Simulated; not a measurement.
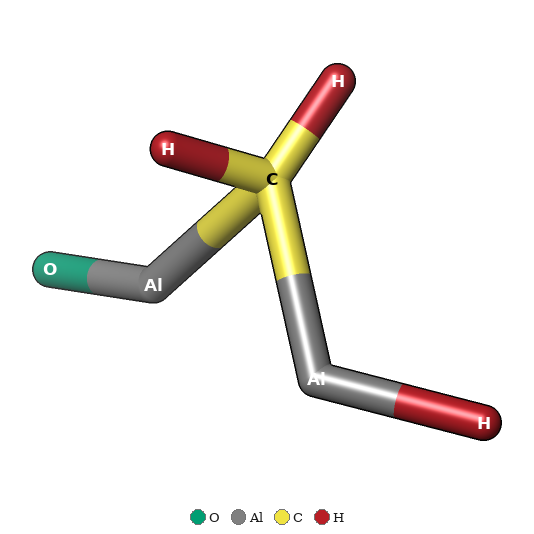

State: charge −1, singlet. The geometry was computed by an optimisation with PBE0-D4/def2-TZVPD. No frequency run is at hand to confirm it as a minimum. Properties computed with RKS PBE0-D4/def2-TZVPPD.

### Estimate the dispersion correction.

−12.6 kJ/mol.

### What is the HOMO energy (Kohn–Sham orbital)?

−1.05 eV.

A run of the PBE0-D4/def2-TZVPPD calculation behind this (7 atoms in its input) took 4.1 s (wall time) on 2 threads of Arm Neoverse V2. The host was shared with other jobs. The program was a development build.
